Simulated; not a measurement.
**C$_{2}$H$_{10}$OSi$_{2}$: density, localisation and related maps**

```yaml
atoms:
  - { symbol: C, position_ang: [1.4683, -0.0257, 1.2812] }
  - { symbol: C, position_ang: [1.0190, -1.1665, 0.3452] }
  - { symbol: Si, position_ang: [0.0763, -0.5398, -1.2229] }
  - { symbol: Si, position_ang: [-1.9497, 0.5702, -0.6562] }
  - { symbol: O, position_ang: [-1.6993, 1.8499, 0.5141] }
  - { symbol: H, position_ang: [2.1690, 0.6494, 0.7744] }
  - { symbol: H, position_ang: [1.9763, -0.4222, 2.1688] }
  - { symbol: H, position_ang: [0.6154, 0.5723, 1.6230] }
  - { symbol: H, position_ang: [0.3646, -1.8646, 0.8830] }
  - { symbol: H, position_ang: [1.8864, -1.7489, 0.0076] }
  - { symbol: H, position_ang: [-0.2601, -1.6847, -2.1461] }
  - { symbol: H, position_ang: [0.9622, 0.4079, -1.9945] }
  - { symbol: H, position_ang: [-2.6252, 1.1003, -1.9009] }
  - { symbol: H, position_ang: [-2.8998, -0.3565, 0.0398] }
  - { symbol: H, position_ang: [-1.1252, 2.6083, 0.3130] }
```

These are results of RKS B3LYP/6-31G, not measurements.

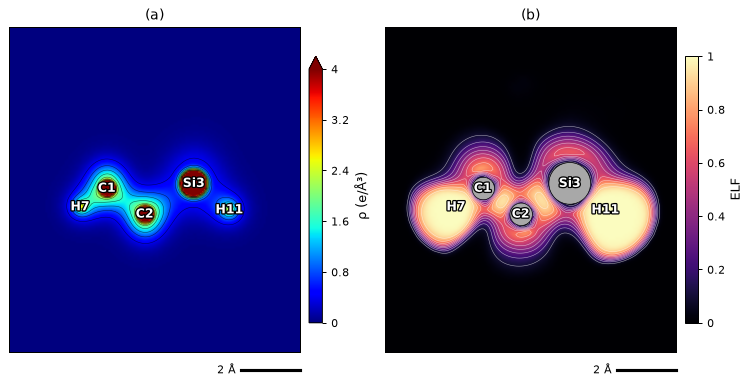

Figure 1. (a) total electron density; (b) electron localisation function on the plane of atoms C2, Si3 and H11. Grey discs cover the atomic cores in the ELF map.

### What do the fields say about this system?

- The plane passes through C, Si and H nuclei.
- C–C (1.54 Å): ρ at the midpoint is about 1.5 e/Å³; the ELF peaks at about 0.95 between the atoms; localised, covalent bonding.
- C–Si (1.93 Å): the density is about 0.78 e/Å³ at the midpoint; the ELF peaks at about 0.95 between the atoms: localised, covalent bonding.
- C–H (1.10 Å): ρ at the midpoint is about 1.8 e/Å³; the ELF climbs to about 1 towards the hydrogen, as it does in any bond to H (an ordinary covalent bond to hydrogen).
- Si–H (1.51 Å): the density is about 0.65 e/Å³ at the midpoint; the ELF climbs to about 1 towards the hydrogen.

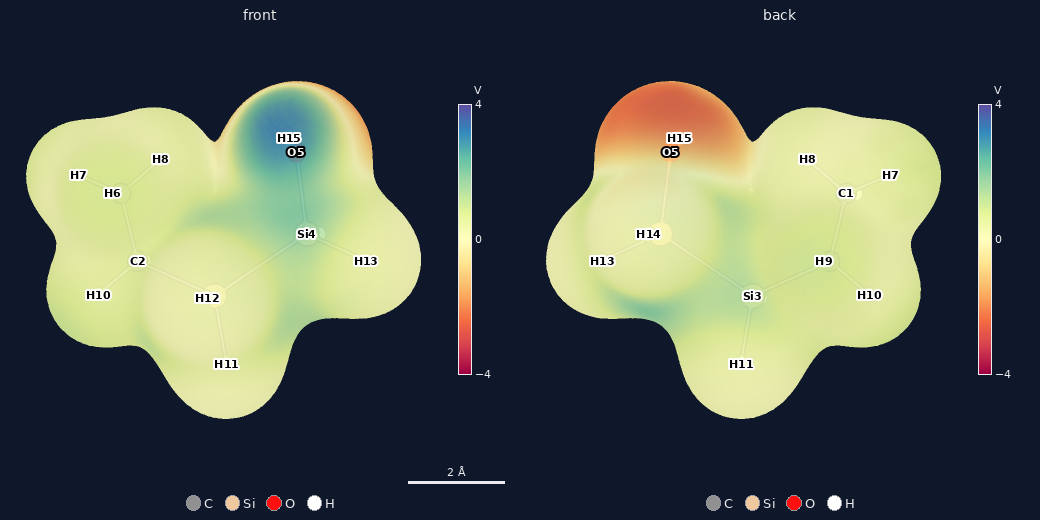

Figure 2. The electrostatic potential painted on the density surface at 0.004 e/bohr³, seen from the front and from behind; red is negative and blue positive.

### Describe the electrostatic potential map.

The most negative region (about −2.5 V) lies over O5, the most positive (about +3.1 V) over H15. O5 is a likely acceptor of a hydrogen bond.

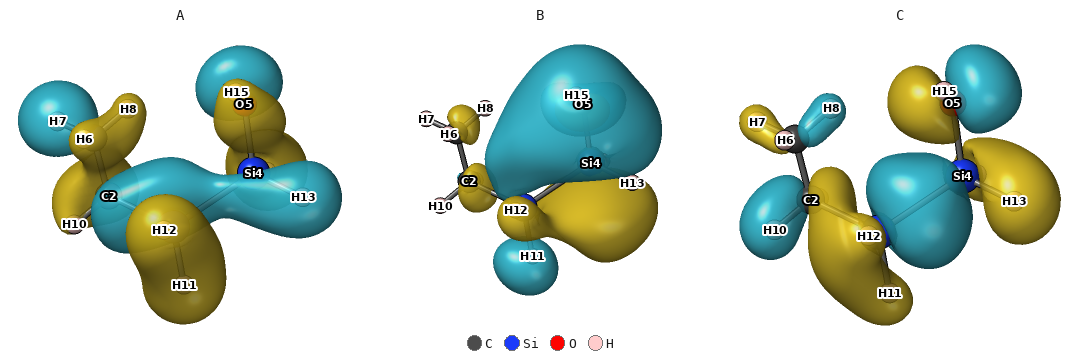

Figure 3. Three frontier orbitals at ±0.06 Å⁻³ᐟ² (yellow and cyan are the two phases), in no order.

### Which picture is the HOMO−1, the HOMO and the LUMO?

A is the HOMO−1 (−8.24 eV). Its weight (Hirshfeld) is mainly on O5 (about 20 %), Si3 (about 15 %), C2 (about 15 %), Si4 (about 10 %) and C1 (about 5 %). C is the HOMO (−7.19 eV). By Hirshfeld shares it lies mainly on O5 (about 35 %), Si3 (about 20 %), Si4 (about 20 %) and H13 (about 5 %). B is the LUMO (−0.24 eV). By Hirshfeld shares it lies mainly on Si4 (about 40 %), O5 (about 15 %), Si3 (about 15 %) and H15 (about 10 %).

### What is the HOMO–LUMO gap?

6.95 eV between the orbital energies.

Time and hardware: the B3LYP/6-31G relaxation behind this (15 atoms in its input) took 1.7 min of wall time on one thread (processor not recorded). The command was `dft run input.yaml --threads 1 --pin off --max-ram 2048MiB --backend cpu --events-out ev --progress --plain --runs-dir out`. The program was a development build.
